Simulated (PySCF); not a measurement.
## Run report: C₅H₁₁FOSi, spin–spin coupling calculation

The run: spin–spin coupling calculation of C₅H₁₁FOSi. Method and program: BHandHLYP/def2-SVP indirect spin-spin coupling, non-relativistic, gas phase (PySCF 2.14.0).

The geometry comes from this level: GFN2-xTB. Figures and captions count atoms from 1; the log counts them from 0 in places.

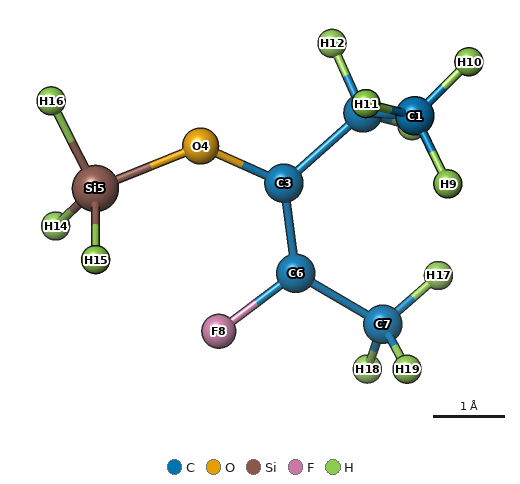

Figure 1. The structure (ball-and-stick view, seen at a tilt; atoms are numbered from 1 in the order of the input).

Input
```
{"job": {"kind": "j", "xc": "BHandHLYP", "basis": "def2-SVP"}, "charge": 0, "multiplicity": 1}
C     -1.044571     1.937787    -0.705570
C     -0.887623     1.123722     0.579030
C      0.113432     0.012443     0.398243
O      1.357801     0.357077     0.783683
Si     2.817621    -0.371591     0.728019
C     -0.194633    -1.172945    -0.123787
C     -1.507842    -1.686174    -0.605661
F      0.808705    -2.096071    -0.268500
H     -1.440529     1.316902    -1.505242
H     -1.722852     2.771830    -0.542306
H     -0.080610     2.330374    -1.019208
H     -0.514250     1.771953     1.373311
H     -1.853478     0.723290     0.887905
H      2.843890    -1.571734     1.559110
H      3.203063    -0.681710    -0.646488
H      3.589807     0.727505     1.294484
H     -2.322727    -1.057207    -0.265992
H     -1.653381    -2.699496    -0.232987
H     -1.521625    -1.726703    -1.695506
```

The first line tells a small driver script what to run in PySCF; the rest is the geometry in Å.

Run as:
```bash
OMP_NUM_THREADS=1 python <driver script> task.json out
```

Log
```
coarse grid: 16048 points
cycle   1  E = -660.9748203678  dE =  1.052e+00  |g| = 7.098e-01  |ddm| = 4.273e+00
cycle   2  E = -660.9585793756  dE =  1.624e-02  |g| = 7.997e-01  |ddm| = 1.314e+00
cycle   3  E = -661.0734830338  dE = -1.149e-01  |g| = 8.245e-02  |ddm| = 7.863e-01
cycle   4  E = -661.0746451244  dE = -1.162e-03  |g| = 4.442e-02  |ddm| = 1.221e-01
cycle   5  E = -661.0750741728  dE = -4.290e-04  |g| = 8.405e-03  |ddm| = 5.030e-02
cycle   6  E = -661.0750893096  dE = -1.514e-05  |g| = 2.591e-03  |ddm| = 1.131e-02
cycle   7  E = -661.0750909222  dE = -1.613e-06  |g| = 3.729e-04  |ddm| = 2.858e-03
final grid: 149872 points
cycle   8  E = -661.1435527807  dE = -2.010e-05  |g| = 3.439e-03  |ddm| = 2.060e-02
cycle   9  E = -661.1435531184  dE = -3.378e-07  |g| = 3.408e-03  |ddm| = 6.342e-03
cycle  10  E = -661.1435554627  dE = -2.344e-06  |g| = 3.189e-04  |ddm| = 3.170e-03
cycle  11  E = -661.1435554796  dE = -1.690e-08  |g| = 1.217e-04  |ddm| = 3.811e-04
cycle  12  E = -661.1435554828  dE = -3.210e-09  |g| = 2.448e-05  |ddm| = 1.315e-04
cycle  13  E = -661.1435554829  dE = -1.251e-10  |g| = 8.834e-06  |ddm| = 3.331e-05
```

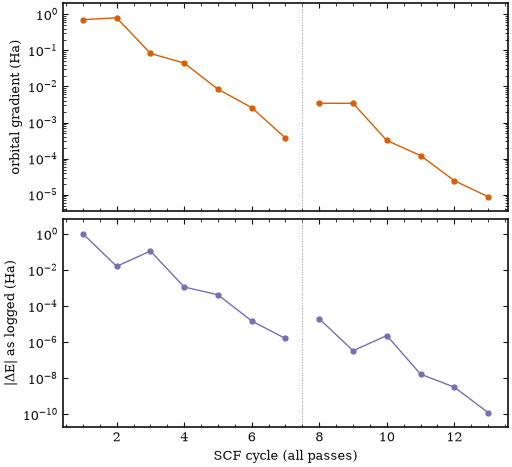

Figure 2. Convergence of the self-consistent field: orbital gradient and size of the energy change against the SCF cycle. The dotted line marks the change from a coarse to the final integration grid. The first 7 cycles use a coarse grid, the final grid takes over at cycle 8, and the field converges after 13 cycles in all.

```
converged SCF energy = -661.1435554829

Indirect spin-spin couplings (Hz)
  i      j    bonds     total        FC       PSO       DSO        SD
  0 C    1 C    1     92.826    92.699    -0.074     0.201         -
  0 C    2 C    2    -14.479   -14.394    -0.154     0.069         -
  0 C    3 O    3      1.546     1.574    -0.022    -0.006         -
  0 C    5 C    3     13.290    13.240     0.032     0.017         -
  0 C    6 C    4     -2.403    -2.413     0.001     0.009         -
  0 C    7 F    4     16.291    15.970     0.105    -0.177     0.393
  0 C    8 H    1    178.729   177.224     0.794     0.711         -
  0 C    9 H    1    180.037   178.524     0.866     0.647         -
  0 C   10 H    1    179.491   178.019     0.773     0.699         -
  0 C   11 H    2     -8.775    -8.842     0.201    -0.134         -
  0 C   12 H    2     -8.508    -8.551     0.187    -0.144         -
  0 C   13 H    5     -0.310    -0.200     0.126    -0.235         -
  0 C   14 H    5     -0.175    -0.153     0.040    -0.062         -
  0 C   16 H    5      0.912     0.848    -0.095     0.159         -
  0 C   17 H    5      1.880     1.942     0.177    -0.239         -
  0 C   18 H    5      3.816     3.800    -0.018     0.033         -
  1 C    2 C    1    132.746   133.491    -1.066     0.321         -
  1 C    3 O    2    -18.469   -18.693     0.254    -0.029         -
  1 C    4 Si   3     -3.609    -3.519    -0.080     0.055    -0.065
  1 C    5 C    2      9.664     9.651    -0.026     0.039         -
  1 C    6 C    3      2.873     2.909    -0.062     0.027         -
  1 C    7 F    3      3.354     4.064    -1.348    -0.277     0.915
  1 C    8 H    2     -7.639    -7.701     0.148    -0.086         -
  1 C    9 H    2     -6.388    -6.461     0.200    -0.127         -
  1 C   10 H    2     -7.770    -7.831     0.146    -0.085         -
  1 C   11 H    1    182.450   180.921     0.547     0.982         -
  1 C   12 H    1    176.710   175.085     0.638     0.986         -
  1 C   13 H    4      0.210     0.314     0.126    -0.230         -
  1 C   14 H    4      0.177     0.271     0.122    -0.216         -
  1 C   15 H    4     -0.370    -0.301     0.098    -0.166         -
  1 C   16 H    4      0.179     0.061    -0.248     0.366         -
  1 C   17 H    4     -1.496    -1.429     0.143    -0.210         -
  1 C   18 H    4     -2.946    -2.916     0.071    -0.101         -
  2 C    3 O    1      1.706    -0.323     2.235    -0.205         -
  2 C    4 Si   2      5.175     5.005     0.170     0.044    -0.045
  2 C    5 C    1    268.455   276.730    -8.655     0.379         -
  2 C    6 C    2      6.922     7.074    -0.161     0.009         -
  2 C    7 F    2     74.410    79.386   -16.534     0.057    11.501
  2 C    8 H    3      2.649     2.546    -0.119     0.222         -
  2 C    9 H    3     11.262    11.343     0.204    -0.285         -
  2 C   10 H    3      3.103     2.998    -0.160     0.265         -
  2 C   11 H    2    -13.770   -13.795    -0.156     0.182         -
  2 C   12 H    2     -8.736    -8.723    -0.166     0.153         -
  2 C   13 H    3     -1.362    -1.204    -0.040    -0.118         -
  2 C   14 H    3     -1.183    -1.049    -0.041    -0.093         -
  2 C   15 H    3      6.301     6.607     0.107    -0.413         -
  2 C   16 H    3      2.832     2.955    -0.313     0.190         -
  2 C   17 H    3     11.229    11.304     0.208    -0.283         -
  2 C   18 H    3     15.787    15.846     0.106    -0.165         -
  3 O    4 Si   1     -8.552    -4.923    -3.918     0.067     0.222
  3 O    5 C    2     -3.848    -5.693     1.859    -0.014         -
  3 O    6 C    3      0.291     0.137     0.118     0.036         -
  3 O    7 F    3     -7.635    -4.452     0.826    -0.065    -3.944
  3 O    9 H    4      0.306     0.294    -0.098     0.110         -
  3 O   11 H    3     -5.442    -5.360     0.124    -0.206         -
  3 O   12 H    3     -7.645    -7.766    -0.046     0.166         -
  3 O   13 H    2     -6.896    -7.057     0.027     0.134         -
  3 O   14 H    2     -6.514    -6.676     0.029     0.133         -
  3 O   15 H    2    -21.848   -21.813    -0.007    -0.028         -
  3 O   16 H    4      0.162    -0.037     0.077     0.122         -
  3 O   17 H    4     -1.510    -1.556    -0.105     0.152         -
  3 O   18 H    4     -2.253    -2.290    -0.099     0.135         -
  4 Si   5 C    3     -0.441    -0.521     0.097     0.007    -0.025
  4 Si   7 F    4    -11.074   -10.403    -0.591    -0.161     0.082
  4 Si   9 H    5     -0.213    -0.248    -0.139     0.184    -0.011
  4 Si  12 H    4     -0.843    -0.856    -0.197     0.249    -0.039
  4 Si  13 H    1   -198.307  -198.820     0.970    -0.312    -0.146
  4 Si  14 H    1   -195.949  -196.457     0.959    -0.314    -0.137
  4 Si  15 H    1   -194.530  -195.174     1.057    -0.290    -0.123
  4 Si  18 H    5      0.199     0.147    -0.109     0.155     0.006
  5 C    6 C    1    145.531   146.555    -1.308     0.284         -
  5 C    7 F    1   -345.755  -367.157    16.785     1.130     3.487
  5 C    8 H    4     -0.257    -0.401    -0.140     0.284         -
  5 C    9 H    4      1.521     1.571     0.178    -0.227         -
  5 C   10 H    4     -0.481    -0.522     0.076    -0.035         -
  5 C   11 H    3      8.035     8.084     0.279    -0.328         -
  5 C   12 H    3      5.913     5.896    -0.195     0.213         -
  5 C   13 H    4      1.029     1.102    -0.046    -0.027         -
  5 C   14 H    4      0.854     0.910    -0.051    -0.005         -
  5 C   15 H    4     -0.828    -0.522     0.066    -0.372         -
  5 C   16 H    2     -4.720    -4.728    -0.081     0.089         -
  5 C   17 H    2    -20.401   -20.335    -0.148     0.082         -
  5 C   18 H    2    -24.281   -24.243    -0.121     0.084         -
  6 C    7 F    2     73.736    76.549    -2.942    -0.023     0.152
  6 C    8 H    5      0.338     0.221    -0.162     0.279         -
  6 C    9 H    5     -0.337    -0.302     0.116    -0.151         -
  6 C   12 H    4     -0.293    -0.388    -0.168     0.263         -
  6 C   15 H    5      0.394     0.541     0.141    -0.288         -
  6 C   16 H    1    180.558   178.984     0.795     0.780         -
  6 C   17 H    1    184.203   182.655     0.796     0.752         -
  6 C   18 H    1    183.499   181.922     0.824     0.752         -
  7 F    9 H    5      3.171     3.355     0.908    -1.065    -0.027
  7 F   11 H    4      8.177     8.902     0.752    -1.269    -0.208
  7 F   12 H    4      2.440     3.881    -0.433    -1.023     0.015
  7 F   13 H    5     26.742    26.594    -1.122     1.134     0.136
  7 F   14 H    5     24.991    24.783    -1.018     1.093     0.133
  7 F   15 H    5     14.513    15.579     0.496    -1.488    -0.075
  7 F   16 H    3     57.481    58.686     0.538    -1.798     0.054
  7 F   17 H    3      8.078     7.451     0.881     0.278    -0.532
  7 F   18 H    3    -14.954   -15.943     1.420    -0.307    -0.123
  8 H    9 H    2    -13.414   -12.872     2.016    -2.558         -
  8 H   10 H    2    -13.857   -13.399     1.902    -2.359         -
  8 H   11 H    3     10.819    11.637     1.842    -2.660         -
  8 H   12 H    3      3.523     3.521     0.249    -0.247         -
  8 H   13 H    6     -0.397     0.011     0.463    -0.871         -
  8 H   15 H    6     -0.333    -0.006     0.425    -0.752         -
  8 H   16 H    6      0.561     0.040    -1.124     1.645         -
  8 H   17 H    6     -0.248    -0.065     0.513    -0.695         -
  8 H   18 H    6      0.329    -0.110    -0.996     1.434         -
  9 H   10 H    2    -14.052   -13.507     2.022    -2.568         -
  9 H   11 H    3      2.919     2.940     0.273    -0.294         -
  9 H   12 H    3      2.390     2.451     0.327    -0.388         -
  9 H   13 H    6     -0.439    -0.032     0.551    -0.958         -
  9 H   14 H    6     -0.266    -0.016     0.465    -0.715         -
  9 H   15 H    6     -0.199     0.005     0.382    -0.585         -
  9 H   18 H    6      0.248     0.411     0.431    -0.593         -
 10 H   11 H    3      3.004     2.983     0.287    -0.266         -
 10 H   12 H    3     11.372    12.193     1.850    -2.670         -
 10 H   13 H    6     -0.513     0.007     0.361    -0.881         -
 10 H   16 H    6     -0.204    -0.006     0.496    -0.694         -
 10 H   17 H    6     -0.401    -0.059     0.805    -1.147         -
 10 H   18 H    6     -0.172    -0.085     0.220    -0.307         -
 11 H   12 H    2    -14.751   -14.449     1.602    -1.905         -
 11 H   13 H    5     -0.423    -0.044     0.335    -0.715         -
 11 H   14 H    5     -0.551    -0.036     0.517    -1.032         -
 11 H   16 H    5      0.153     0.356     0.549    -0.752         -
 11 H   18 H    5      0.982     1.397     0.947    -1.361         -
 12 H   13 H    5     -0.303     0.017     0.456    -0.776         -
 12 H   14 H    5     -0.581    -0.116     0.668    -1.132         -
 12 H   15 H    5     -0.350     0.071     0.617    -1.038         -
 12 H   16 H    5      0.783    -0.236    -2.251     3.270         -
 12 H   17 H    5      1.375     1.442     0.218    -0.285         -
 12 H   18 H    5      1.199     1.307     0.323    -0.431         -
 13 H   14 H    2     10.902    12.486     0.360    -1.944         -
 13 H   15 H    2     11.188    12.968     0.449    -2.228         -
 13 H   16 H    6     -0.277     0.002     0.492    -0.772         -
 13 H   17 H    6      0.161     0.237     0.220    -0.297         -
 14 H   15 H    2     10.760    12.524     0.439    -2.203         -
 14 H   16 H    6     -0.239     0.076     0.557    -0.872         -
 14 H   18 H    6      0.274     0.315     0.158    -0.200         -
 15 H   16 H    6     -0.507    -0.039     0.511    -0.979         -
 15 H   17 H    6     -0.649    -0.109     0.513    -1.054         -
 15 H   18 H    6     -0.674    -0.162     0.485    -0.997         -
 16 H   17 H    2    -14.963   -14.485     1.940    -2.419         -
 16 H   18 H    2    -15.156   -14.727     1.936    -2.365         -
 17 H   18 H    2    -17.963   -17.598     1.955    -2.320         -
```

Results in brief

| quantity | value |
| --- | --- |
| outcome | converged |
| total energy | −661.143555 hartree |
| HOMO | −7.32 eV |
| LUMO | 1.85 eV |
| dipole moment | 1.76 D |
| hardware | 1 CPU thread, shared host |
| wall time | 56 s |
| peak memory | 0.9 GiB |

Notes

Settings chosen away from the usual ones: BHandHLYP/def2-SVP.

Hardware used: one thread of Arm Neoverse V1. The machine was shared with other jobs.
